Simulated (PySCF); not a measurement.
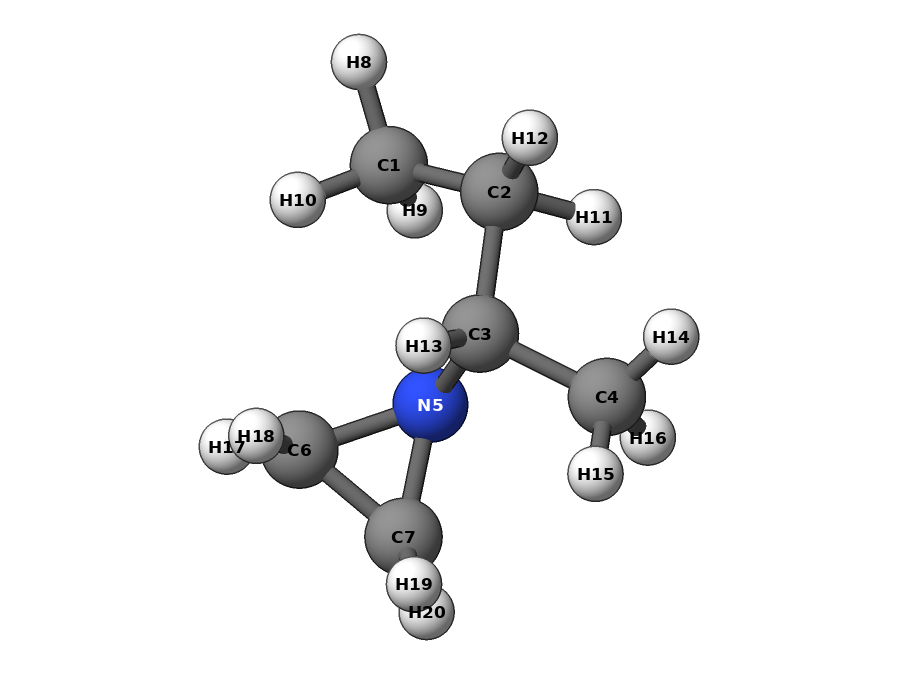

Geometry: a frame of a GFN2-xTB molecular-dynamics simulation, not a minimum. Method: GIAO PBE0/pcSseg-1 NMR shielding, non-relativistic, gas phase (PySCF 2.14.0). Principal shieldings σ11 ≤ σ22 ≤ σ33, span Ω = σ33 − σ11, skew κ = 3(σiso − σ22)/Ω.

Give the shielding tensors of the N atoms.

```tsv
atom	σ11	σ22	σ33	σiso	Ω	κ
N5	112.8	243.7	294.8	217.1	181.9	−0.44
```

Shieldings and span in ppm.

The PBE0/pcSseg-1 NMR shielding run behind this (20 atoms in its input) needed 65 s of wall time on one thread (processor not recorded).
